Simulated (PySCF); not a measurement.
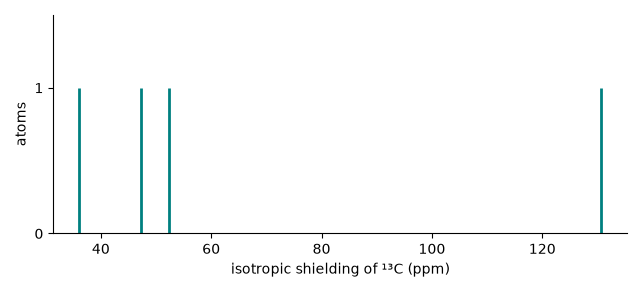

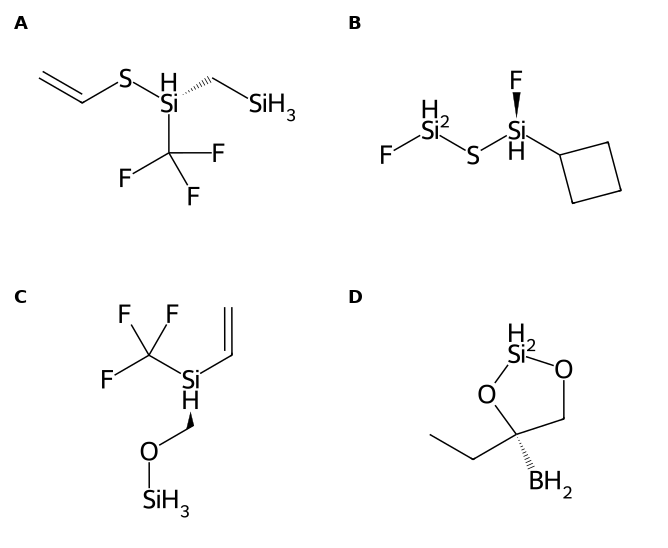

The sticks are computed shieldings of one of the molecules, for one fixed geometry (GFN2-xTB) with near-equal lines merged to their mean. Low shielding means a high chemical shift. Method: GIAO PBE0/pcSseg-1 NMR shielding, non-relativistic, gas phase (PySCF 2.14.0).

> Match the spectrum to a structure.

C, `C=C[Si@@H](CO[SiH3])C(F)(F)F`. Its 4 C atoms give lines at 36.1, 47.2, 52.4, 130.7 ppm.

The geometry is semi-empirical. Around B, Si such bond lengths and angles can be off by a tenth of an ångström or more and by several degrees, and values that hang on the shape move with them.

Run times: 4 timed runs behind this (PBE0/pcSseg-1 NMR shielding; inputs of 19 atoms) took 96 s to 2.4 min of wall time each, on one thread of Intel Xeon at 2.5 GHz. The hosts were shared with other jobs.
